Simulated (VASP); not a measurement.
# Band structure of ZnS(110)

ZnS(110) as a slab 16 Å thick, a = 3.803 Å and b = 5.379 Å in the plane. The bands below were calculated in VASP with the r²SCAN functional (a plane-wave cutoff of 320 eV and 6 × 5 × 1 k-points). Dots are the computed points. Zero is the top of the valence band.

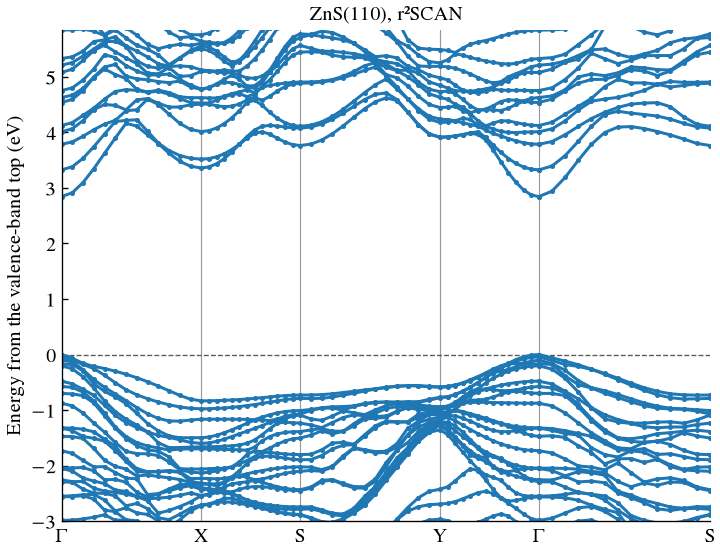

## Read from the plot

1. Where on the path is the highest filled state?
2. Where is the bottom of the conduction band?
3. Is the gap on this path direct, and how large is it?

## Answers

1. At Γ.
2. At Γ.
3. Direct, 2.84 eV.

A slab this thin needn't have the gap of the bulk.

Run time: 14 min on 4 MPI ranks of Intel Xeon Platinum 8259CL at 2.50GHz (Skylake/Cascade Lake), shared host (VASP, SCF and bands, r2SCAN, ZnS, 18 atoms, k-mesh 6×5×1, cutoff 320 eV).
